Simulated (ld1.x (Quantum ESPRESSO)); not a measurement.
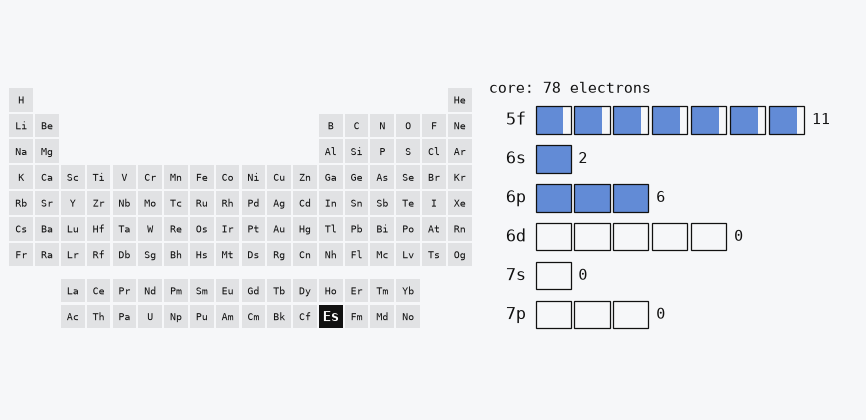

Left, the place of einsteinium in the periodic table; right, the valence shells of the reference configuration: a box for each of the 2l + 1 orbitals, shaded by the share of the shell that is filled, with the electron count at the right.

Pseudopotential generation: Es (part 1 of 2)

Einsteinium (Es, Z = 99), core [Xe] 4f14 5d10, reference valence 5f11 6s2 6p6 6d0 7s0 7p0 (an ion of charge +2), valence charge 21. Computed at this level: TM potential, PBE, fully relativistic, made with ld1.x (Quantum ESPRESSO) 7.5.

### Log
```
     Program LD1 v.7.5
     --------------------------- All-electron run ----------------------------

     Es
     dirac relativistic calculation

     atomic number is 99.00
     dft =PBE   lsd =0 sic =0 latt =0  beta=0.20 tr2=1.0E-14
     Exchange-correlation= PBE
                           (   1   4   3   4   0   0   0)
     mesh =1297 r(mesh) =  99.97100 a.u. xmin = -7.00 dx = 0.01250
     1 Ry =  13.60569312 eV, c = 137.03599908

     n l j   nl                  e(Ry)          e(Ha)          e(eV)
     Spin orbit split results
     1 0 0.5 1S 1( 2.00)    -10215.3207     -5107.6603   -138986.5182
     2 0 0.5 2S 1( 2.00)     -1963.6776      -981.8388    -26717.1948
     2 1 0.5 2P 1( 2.00)     -1896.7308      -948.3654    -25806.3373
     2 1 1.5 2P 1( 4.00)     -1488.2444      -744.1222    -20248.5968
     3 0 0.5 3S 1( 2.00)      -507.6636      -253.8318     -6907.1147
     3 1 0.5 3P 1( 2.00)      -477.4546      -238.7273     -6496.1008
     3 1 1.5 3P 1( 4.00)      -381.5108      -190.7554     -5190.7187
     4 0 0.5 4S 1( 2.00)      -135.3954       -67.6977     -1842.1485
     4 1 0.5 4P 1( 2.00)      -121.5381       -60.7690     -1653.6096
     4 1 1.5 4P 1( 4.00)       -95.6125       -47.8063     -1300.8746
     3 2 1.5 3D 1( 4.00)      -335.5562      -167.7781     -4565.4745
     3 2 2.5 3D 1( 6.00)      -317.0150      -158.5075     -4313.2093
     5 0 0.5 5S 1( 2.00)       -31.7317       -15.8658      -431.7316
     5 1 0.5 5P 1( 2.00)       -26.0765       -13.0382      -354.7889
     5 1 1.5 5P 1( 4.00)       -19.4290        -9.7145      -264.3453
     4 2 1.5 4D 1( 4.00)       -74.1631       -37.0815     -1009.0403
     4 2 2.5 4D 1( 6.00)       -69.5439       -34.7719      -946.1929
     6 0 0.5 6S 1( 2.00)        -5.3187        -2.6594       -72.3651
     5 2 1.5 5D 1( 4.00)       -11.2625        -5.6312      -153.2340
     5 2 2.5 5D 1( 6.00)       -10.2792        -5.1396      -139.8555
     4 3 2.5 4F 1( 6.00)       -41.2818       -20.6409      -561.6674
     4 3 3.5 4F 1( 8.00)       -40.0072       -20.0036      -544.3261
     6 1 0.5 6P 1( 2.00)        -3.6569        -1.8285       -49.7552
     6 1 1.5 6P 1( 4.00)        -2.6384        -1.3192       -35.8978
     5 3 2.5 5F 1( 4.71)        -1.4575        -0.7288       -19.8304
     5 3 3.5 5F 1( 6.29)        -1.3257        -0.6629       -18.0372
     6 2 1.5 6D 1( 0.00)        -0.9962        -0.4981       -13.5545
     6 2 2.5 6D 1( 0.00)        -0.9395        -0.4697       -12.7821
     7 0 0.5 7S 1( 0.00)        -1.1448        -0.5724       -15.5753
     7 1 0.5 7P 1( 0.00)        -0.8298        -0.4149       -11.2905
     7 1 1.5 7P 1( 0.00)        -0.7064        -0.3532        -9.6114
     Averaged results
     1 0     1S 1( 2.00)    -10215.3207     -5107.6603   -138986.5182
     2 0     2S 1( 2.00)     -1963.6776      -981.8388    -26717.1948
     2 1     2P 1( 6.00)     -1624.4065      -812.2033    -22101.1770
     3 0     3S 1( 2.00)      -507.6636      -253.8318     -6907.1147
     3 1     3P 1( 6.00)      -413.4921      -206.7460     -5625.8461
     4 0     4S 1( 2.00)      -135.3954       -67.6977     -1842.1485
     4 1     4P 1( 6.00)      -104.2544       -52.1272     -1418.4529
     3 2     3D 1(10.00)      -324.4315      -162.2157     -4414.1154
     5 0     5S 1( 2.00)       -31.7317       -15.8658      -431.7316
     5 1     5P 1( 6.00)       -21.6448       -10.8224      -294.4931
     4 2     4D 1(10.00)       -71.3916       -35.6958      -971.3318
     6 0     6S 1( 2.00)        -5.3187        -2.6594       -72.3651
     5 2     5D 1(10.00)       -10.6725        -5.3363      -145.2069
     4 3     4F 1(14.00)       -40.5535       -20.2767      -551.7581
     6 1     6P 1( 6.00)        -2.9779        -1.4890       -40.5170
     5 3     5F 1(11.00)        -1.3822        -0.6911       -18.8057
     6 2     6D 1( 0.00)        -0.9622        -0.4811       -13.0911
     7 0     7S 1( 0.00)        -1.1448        -0.5724       -15.5753
     7 1     7P 1( 0.00)        -0.7476        -0.3738       -10.1711

     final scf error:  7.3E-15 reached in  32 iterations

     Etot =  -68012.721486 Ry,  -34006.360743 Ha, -925360.217002 eV

     Ekin =   87537.389215 Ry,   43768.694607 Ha, 1191006.854443 eV
     Encl = -179435.471176 Ry,  -89717.735588 Ha,-2441343.956203 eV
     Eh   =   24986.022759 Ry,   12493.011379 Ha,  339952.158019 eV
     Exc  =   -1100.662283 Ry,    -550.331142 Ha,  -14975.273261 eV

     normalization and overlap integrals

     s(1S/1S) =  1.000000  <r> =   0.0122  <r2> =    0.0002  r(max) =   0.0070
     s(2S/2S) =  1.000000  <r> =   0.0502  <r2> =    0.0031  r(max) =   0.0431
     s(2P/2P) =  1.000000  <r> =   0.0402  <r2> =    0.0021  r(max) =   0.0307
     s(2P/2P) =  1.000000  <r> =   0.0515  <r2> =    0.0032  r(max) =   0.0400
     s(3S/3S) =  1.000000  <r> =   0.1313  <r2> =    0.0199  r(max) =   0.1231
     s(3P/3P) =  1.000000  <r> =   0.1228  <r2> =    0.0178  r(max) =   0.1127
     s(3P/3P) =  1.000000  <r> =   0.1430  <r2> =    0.0238  r(max) =   0.1326
     s(4S/4S) =  1.000000  <r> =   0.2835  <r2> =    0.0909  r(max) =   0.2705
     s(4P/4P) =  1.000000  <r> =   0.2808  <r2> =    0.0899  r(max) =   0.2671
     s(4P/4P) =  1.000000  <r> =   0.3193  <r2> =    0.1158  r(max) =   0.3027
     s(3D/3D) =  1.000000  <r> =   0.1227  <r2> =    0.0177  r(max) =   0.1020
     s(3D/3D) =  1.000000  <r> =   0.1285  <r2> =    0.0193  r(max) =   0.1059
     s(5S/5S) =  1.000000  <r> =   0.5780  <r2> =    0.3737  r(max) =   0.5515
     s(5P/5P) =  1.000000  <r> =   0.5964  <r2> =    0.3997  r(max) =   0.5655
     s(5P/5P) =  1.000000  <r> =   0.6776  <r2> =    0.5156  r(max) =   0.6407
     s(4D/4D) =  1.000000  <r> =   0.3133  <r2> =    0.1130  r(max) =   0.2915
     s(4D/4D) =  1.000000  <r> =   0.3243  <r2> =    0.1209  r(max) =   0.2989
     s(6S/6S) =  1.000000  <r> =   1.2785  <r2> =    1.8284  r(max) =   1.1675
     s(5D/5D) =  1.000000  <r> =   0.7429  <r2> =    0.6271  r(max) =   0.6821
     s(5D/5D) =  1.000000  <r> =   0.7709  <r2> =    0.6753  r(max) =   0.6993
     s(4F/4F) =  1.000000  <r> =   0.3076  <r2> =    0.1101  r(max) =   0.2509
     s(4F/4F) =  1.000000  <r> =   0.3129  <r2> =    0.1137  r(max) =   0.2573
     s(6P/6P) =  1.000000  <r> =   1.4272  <r2> =    2.2944  r(max) =   1.2584
     s(6P/6P) =  1.000000  <r> =   1.6987  <r2> =    3.2552  r(max) =   1.4805
     s(5F/5F) =  1.000000  <r> =   1.1261  <r2> =    1.5668  r(max) =   0.8436
     s(5F/5F) =  1.000000  <r> =   1.1687  <r2> =    1.7002  r(max) =   0.8542
     s(6D/6D) =  1.000000  <r> =   2.5954  <r2> =    7.8066  r(max) =   2.0748
     s(6D/6D) =  1.000000  <r> =   2.7337  <r2> =    8.6441  r(max) =   2.1812
     s(7S/7S) =  1.000000  <r> =   3.2623  <r2> =   11.8532  r(max) =   2.9443
     s(7P/7P) =  1.000000  <r> =   3.8743  <r2> =   16.7486  r(max) =   3.4638
     s(7P/7P) =  1.000000  <r> =   4.4187  <r2> =   21.7783  r(max) =   4.0244

     ------------------------ End of All-electron run ------------------------

     --------------------- Generating NC pseudopotential ---------------------

      Generating local pot.: lloc=0, matching radius rcloc =   1.4000

     Fully relativistic calculation: |psi|^2

     Wfc 6P LC norm =  0.99969139 SC norm =  0.00030845 missing  0.00000015

     Wfc 6P LC norm =  0.99978552 SC norm =  0.00021304 missing  0.00000144

     Wfc 6D LC norm =  0.99991568 SC norm =  0.00008416 missing  0.00000016

     Wfc 6D LC norm =  0.99992521 SC norm =  0.00006710 missing  0.00000769

     Wfc 5F LC norm =  0.99950805 SC norm =  0.00049194 missing  0.00000000

     Wfc 5F LC norm =  0.99953592 SC norm =  0.00046326 missing  0.00000082

      Wfc   6P  rcut= 2.351  Using Troullier-Martins method

      Wfc   6P  rcut= 2.351  Using Troullier-Martins method

      Wfc   6D  rcut= 0.763  Using Troullier-Martins method

      Wfc   6D  rcut= 0.763  Using Troullier-Martins method

      Wfc   5F  rcut= 1.391  Using Troullier-Martins method

      Wfc   5F  rcut= 1.391  Using Troullier-Martins method

     ------------------- End of pseudopotential generation -------------------

     --------------------------- All-electron run ----------------------------

     Es
     dirac relativistic calculation

     atomic number is 99.00
     dft =PBE   lsd =0 sic =0 latt =0  beta=0.20 tr2=1.0E-14
     Exchange-correlation= PBE
                           (   1   4   3   4   0   0   0)
     mesh =1297 r(mesh) =  99.97100 a.u. xmin = -7.00 dx = 0.01250
     1 Ry =  13.60569312 eV, c = 137.03599908

     n l j   nl                  e(Ry)          e(Ha)          e(eV)
     Spin orbit split results
     1 0 0.5 1S 1( 2.00)    -10215.3207     -5107.6603   -138986.5182
     2 0 0.5 2S 1( 2.00)     -1963.6776      -981.8388    -26717.1948
     2 1 0.5 2P 1( 2.00)     -1896.7308      -948.3654    -25806.3373
     2 1 1.5 2P 1( 4.00)     -1488.2444      -744.1222    -20248.5968
     3 0 0.5 3S 1( 2.00)      -507.6636      -253.8318     -6907.1147
     3 1 0.5 3P 1( 2.00)      -477.4546      -238.7273     -6496.1008
     3 1 1.5 3P 1( 4.00)      -381.5108      -190.7554     -5190.7187
     4 0 0.5 4S 1( 2.00)      -135.3954       -67.6977     -1842.1485
     4 1 0.5 4P 1( 2.00)      -121.5381       -60.7690     -1653.6096
     4 1 1.5 4P 1( 4.00)       -95.6125       -47.8063     -1300.8746
     3 2 1.5 3D 1( 4.00)      -335.5562      -167.7781     -4565.4745
     3 2 2.5 3D 1( 6.00)      -317.0150      -158.5075     -4313.2093
     5 0 0.5 5S 1( 2.00)       -31.7317       -15.8658      -431.7316
     5 1 0.5 5P 1( 2.00)       -26.0765       -13.0382      -354.7889
     5 1 1.5 5P 1( 4.00)       -19.4290        -9.7145      -264.3453
     4 2 1.5 4D 1( 4.00)       -74.1631       -37.0815     -1009.0403
     4 2 2.5 4D 1( 6.00)       -69.5439       -34.7719      -946.1929
     6 0 0.5 6S 1( 2.00)        -5.3187        -2.6594       -72.3651
     5 2 1.5 5D 1( 4.00)       -11.2625        -5.6312      -153.2340
     5 2 2.5 5D 1( 6.00)       -10.2792        -5.1396      -139.8555
     4 3 2.5 4F 1( 6.00)       -41.2818       -20.6409      -561.6674
     4 3 3.5 4F 1( 8.00)       -40.0072       -20.0036      -544.3261
     6 1 0.5 6P 1( 2.00)        -3.6569        -1.8285       -49.7552
     6 1 1.5 6P 1( 4.00)        -2.6384        -1.3192       -35.8978
     5 3 2.5 5F 1( 4.71)        -1.4575        -0.7288       -19.8304
     5 3 3.5 5F 1( 6.29)        -1.3257        -0.6629       -18.0372
     6 2 1.5 6D 1( 0.00)        -0.9962        -0.4981       -13.5545
     6 2 2.5 6D 1( 0.00)        -0.9395        -0.4697       -12.7821
     7 0 0.5 7S 1( 0.00)        -1.1448        -0.5724       -15.5753
     7 1 0.5 7P 1( 0.00)        -0.8298        -0.4149       -11.2905
     7 1 1.5 7P 1( 0.00)        -0.7064        -0.3532        -9.6114
     Averaged results
     1 0     1S 1( 2.00)    -10215.3207     -5107.6603   -138986.5182
     2 0     2S 1( 2.00)     -1963.6776      -981.8388    -26717.1948
     2 1     2P 1( 6.00)     -1624.4065      -812.2033    -22101.1770
     3 0     3S 1( 2.00)      -507.6636      -253.8318     -6907.1147
     3 1     3P 1( 6.00)      -413.4921      -206.7460     -5625.8461
     4 0     4S 1( 2.00)      -135.3954       -67.6977     -1842.1485
     4 1     4P 1( 6.00)      -104.2544       -52.1272     -1418.4529
     3 2     3D 1(10.00)      -324.4315      -162.2157     -4414.1154
     5 0     5S 1( 2.00)       -31.7317       -15.8658      -431.7316
     5 1     5P 1( 6.00)       -21.6448       -10.8224      -294.4931
     4 2     4D 1(10.00)       -71.3916       -35.6958      -971.3318
     6 0     6S 1( 2.00)        -5.3187        -2.6594       -72.3651
     5 2     5D 1(10.00)       -10.6725        -5.3363      -145.2069
     4 3     4F 1(14.00)       -40.5535       -20.2767      -551.7581
     6 1     6P 1( 6.00)        -2.9779        -1.4890       -40.5170
     5 3     5F 1(11.00)        -1.3822        -0.6911       -18.8057
     6 2     6D 1( 0.00)        -0.9622        -0.4811       -13.0911
     7 0     7S 1( 0.00)        -1.1448        -0.5724       -15.5753
     7 1     7P 1( 0.00)        -0.7476        -0.3738       -10.1711

     final scf error:  7.3E-15 reached in  32 iterations

     Etot =  -68012.721486 Ry,  -34006.360743 Ha, -925360.217002 eV

     Ekin =   87537.389215 Ry,   43768.694607 Ha, 1191006.854443 eV
     Encl = -179435.471176 Ry,  -89717.735588 Ha,-2441343.956203 eV
     Eh   =   24986.022759 Ry,   12493.011379 Ha,  339952.158019 eV
     Exc  =   -1100.662283 Ry,    -550.331142 Ha,  -14975.273261 eV

     normalization and overlap integrals

     s(1S/1S) =  1.000000  <r> =   0.0122  <r2> =    0.0002  r(max) =   0.0070
     s(2S/2S) =  1.000000  <r> =   0.0502  <r2> =    0.0031  r(max) =   0.0431
     s(2P/2P) =  1.000000  <r> =   0.0402  <r2> =    0.0021  r(max) =   0.0307
     s(2P/2P) =  1.000000  <r> =   0.0515  <r2> =    0.0032  r(max) =   0.0400
     s(3S/3S) =  1.000000  <r> =   0.1313  <r2> =    0.0199  r(max) =   0.1231
     s(3P/3P) =  1.000000  <r> =   0.1228  <r2> =    0.0178  r(max) =   0.1127
     s(3P/3P) =  1.000000  <r> =   0.1430  <r2> =    0.0238  r(max) =   0.1326
     s(4S/4S) =  1.000000  <r> =   0.2835  <r2> =    0.0909  r(max) =   0.2705
     s(4P/4P) =  1.000000  <r> =   0.2808  <r2> =    0.0899  r(max) =   0.2671
     s(4P/4P) =  1.000000  <r> =   0.3193  <r2> =    0.1158  r(max) =   0.3027
     s(3D/3D) =  1.000000  <r> =   0.1227  <r2> =    0.0177  r(max) =   0.1020
     s(3D/3D) =  1.000000  <r> =   0.1285  <r2> =    0.0193  r(max) =   0.1059
     s(5S/5S) =  1.000000  <r> =   0.5780  <r2> =    0.3737  r(max) =   0.5515
     s(5P/5P) =  1.000000  <r> =   0.5964  <r2> =    0.3997  r(max) =   0.5655
     s(5P/5P) =  1.000000  <r> =   0.6776  <r2> =    0.5156  r(max) =   0.6407
     s(4D/4D) =  1.000000  <r> =   0.3133  <r2> =    0.1130  r(max) =   0.2915
     s(4D/4D) =  1.000000  <r> =   0.3243  <r2> =    0.1209  r(max) =   0.2989
     s(6S/6S) =  1.000000  <r> =   1.2785  <r2> =    1.8284  r(max) =   1.1675
     s(5D/5D) =  1.000000  <r> =   0.7429  <r2> =    0.6271  r(max) =   0.6821
     s(5D/5D) =  1.000000  <r> =   0.7709  <r2> =    0.6753  r(max) =   0.6993
     s(4F/4F) =  1.000000  <r> =   0.3076  <r2> =    0.1101  r(max) =   0.2509
     s(4F/4F) =  1.000000  <r> =   0.3129  <r2> =    0.1137  r(max) =   0.2573
     s(6P/6P) =  1.000000  <r> =   1.4272  <r2> =    2.2944  r(max) =   1.2584
     s(6P/6P) =  1.000000  <r> =   1.6987  <r2> =    3.2552  r(max) =   1.4805
     s(5F/5F) =  1.000000  <r> =   1.1261  <r2> =    1.5668  r(max) =   0.8436
     s(5F/5F) =  1.000000  <r> =   1.1687  <r2> =    1.7002  r(max) =   0.8542
     s(6D/6D) =  1.000000  <r> =   2.5954  <r2> =    7.8066  r(max) =   2.0748
     s(6D/6D) =  1.000000  <r> =   2.7337  <r2> =    8.6441  r(max) =   2.1812
     s(7S/7S) =  1.000000  <r> =   3.2623  <r2> =   11.8532  r(max) =   2.9443
     s(7P/7P) =  1.000000  <r> =   3.8743  <r2> =   16.7486  r(max) =   3.4638
     s(7P/7P) =  1.000000  <r> =   4.4187  <r2> =   21.7783  r(max) =   4.0244

     ------------------------ End of All-electron run ------------------------

     Computing logarithmic derivative in   2.55014

       Warning: n=3, l=2 expected 0 nodes, found 1
       Setting wfc to zero for this iteration
       (This warning will only be printed once per wavefunction)

     Computing logarithmic derivative in   2.55014
     Computing the partial wave expansion
       no projector for channel:   0
     R is outside the sphere for l=    1 j= 0.50
     R is outside the sphere for l=    1 j= 1.50
     R is outside the sphere for l=    2 j= 1.50
     R is outside the sphere for l=    2 j= 2.50
     R is outside the sphere for l=    3 j= 2.50
     R is outside the sphere for l=    3 j= 3.50

     ---------------------- Testing the pseudopotential ----------------------

     Es
     dirac relativistic calculation

     atomic number is 99.00   valence charge is 21.00
     dft =PBE   lsd =0 sic =0 latt =0  beta=0.20 tr2=1.0E-14
     mesh =1297 r(mesh) =  99.97100 xmin = -7.00 dx = 0.01250

     n l  j  nl             e AE (Ry)       e PS (Ry)    De AE-PS (Ry)
     4 3 2.5 5F   1( 4.71)       -1.45751       -1.45746       -0.00005
     4 3 3.5 5F   1( 6.29)       -1.32571       -1.32573        0.00002
     1 0 0.5 6S   1( 2.00)       -5.31874       -5.31879        0.00005
     2 1 0.5 6P   1( 2.00)       -3.65694       -3.65694       -0.00000
     2 1 1.5 6P   1( 4.00)       -2.63844       -2.63844        0.00000
     3 2 1.5 6D   1( 0.00)       -0.99624       -0.99624        0.00000
     3 2 2.5 6D   1( 0.00)       -0.93947       -0.93947        0.00000
     2 0 0.5 7S   1( 0.00)       -1.14476       -1.15293        0.00817  !
     3 1 0.5 7P   1( 0.00)       -0.82984       -0.83687        0.00703  !
     3 1 1.5 7P   1( 0.00)       -0.70643       -0.71194        0.00551  !

     eps = 9.3E-15  iter = 19

     Etot =  -68012.721486 Ry,  -34006.360743 Ha, -925360.217002 eV
     Etotps =  -284.793360 Ry,    -142.396680 Ha,   -3874.811055 eV

     Ekin =     204.854877 Ry,     102.427439 Ha,    2787.192598 eV
     Encl =    -574.725564 Ry,    -287.362782 Ha,   -7819.539653 eV
     Ehrt =     249.302896 Ry,     124.651448 Ha,    3391.938699 eV
     Ecxc =     -27.103725 Ry,     -13.551862 Ha,    -368.764961 eV
     Epseu=    -137.121845 Ry,     -68.560922 Ha,   -1865.637737 eV

     ---------------------- End of pseudopotential test ----------------------
```

### Output of the test run (extracts)
```
     ---------------------- Testing the pseudopotential ----------------------

     Es
     dirac relativistic calculation

     atomic number is 99.00   valence charge is 21.00
     dft =PBE   lsd =0 sic =0 latt =0  beta=0.20 tr2=1.0E-14
     mesh =1297 r(mesh) =  99.97100 xmin = -7.00 dx = 0.01250

     n l  j  nl             e AE (Ry)       e PS (Ry)    De AE-PS (Ry)
     4 3 2.5 5F   1( 4.71)       -1.45751       -1.45746       -0.00005
     4 3 3.5 5F   1( 6.29)       -1.32571       -1.32573        0.00002
     1 0 0.5 6S   1( 2.00)       -5.31874       -5.31879        0.00005
     2 1 0.5 6P   1( 2.00)       -3.65694       -3.65694       -0.00000
     2 1 1.5 6P   1( 4.00)       -2.63844       -2.63844        0.00000
     3 2 1.5 6D   1( 0.00)       -0.99624       -0.99624        0.00000
     3 2 2.5 6D   1( 0.00)       -0.93947       -0.93947        0.00000
     2 0 0.5 7S   1( 0.00)       -1.14476       -1.15293        0.00817  !
     3 1 0.5 7P   1( 0.00)       -0.82984       -0.83687        0.00703  !
     3 1 1.5 7P   1( 0.00)       -0.70643       -0.71194        0.00551  !

     eps = 7.3E-15  iter = 15

     Etot =  -68012.721486 Ry,  -34006.360743 Ha, -925360.217002 eV
     Etotps =  -284.793358 Ry,    -142.396679 Ha,   -3874.811031 eV

     Ekin =     204.854879 Ry,     102.427440 Ha,    2787.192625 eV
     Encl =    -574.725564 Ry,    -287.362782 Ha,   -7819.539653 eV
     Ehrt =     249.302896 Ry,     124.651448 Ha,    3391.938700 eV
     Ecxc =     -27.103725 Ry,     -13.551862 Ha,    -368.764961 eV
     Epseu=    -137.121845 Ry,     -68.560922 Ha,   -1865.637741 eV

     ---------------------- End of pseudopotential test ----------------------

     ---------------------- Testing the pseudopotential ----------------------

     Es
     dirac relativistic calculation

     atomic number is 99.00   valence charge is 21.00
     dft =PBE   lsd =0 sic =0 latt =0  beta=0.20 tr2=1.0E-14
     mesh =1297 r(mesh) =  99.97100 xmin = -7.00 dx = 0.01250

     n l  j  nl             e AE (Ry)       e PS (Ry)    De AE-PS (Ry)
     4 3 2.5 5F   1( 4.71)       -0.39655       -0.39025       -0.00630  !
     4 3 3.5 5F   1( 6.29)       -0.26575       -0.25956       -0.00619  !
     1 0 0.5 6S   1( 2.00)       -4.24977       -4.24320       -0.00657  !
     2 1 0.5 6P   1( 2.00)       -2.58867       -2.58309       -0.00558  !
     2 1 1.5 6P   1( 4.00)       -1.57831       -1.57283       -0.00548  !
     3 2 1.5 6D   1( 0.00)       -0.06604       -0.06604        0.00000
     3 2 2.5 6D   1( 0.00)       -0.03805       -0.03805        0.00000
     2 0 0.5 7S   1( 2.00)       -0.29597       -0.29762        0.00166
     3 1 0.5 7P   1( 0.00)       -0.09541       -0.09559        0.00018
     3 1 1.5 7P   1( 0.00)       -0.05400       -0.05350       -0.00050

     eps = 7.0E-15  iter = 19

     Etot =  -68014.131331 Ry,  -34007.065665 Ha, -925379.398910 eV
     Etotps =  -286.212288 Ry,    -143.106144 Ha,   -3894.116561 eV
     dEtot_ae =      -1.409844 Ry
     dEtot_ps =      -1.418930 Ry,   Delta E=       0.009086 Ry

     Ekin =     204.181851 Ry,     102.090925 Ha,    2778.035600 eV
     Encl =    -597.294746 Ry,    -298.647373 Ha,   -8126.609014 eV
     Ehrt =     270.613191 Ry,     135.306595 Ha,    3681.880026 eV
     Ecxc =     -27.747802 Ry,     -13.873901 Ha,    -377.528084 eV
     Epseu=    -135.964781 Ry,     -67.982391 Ha,   -1849.895089 eV

     ---------------------- End of pseudopotential test ----------------------
```

(Continued in part 2.) Outcome of the run: generated; 6s isn't converged at 400 Ry in the Bessel test; ld1.x warns of wrong node counts.

Run time: the calculation behind this took 3.2 s of wall time on one thread (processor not recorded).
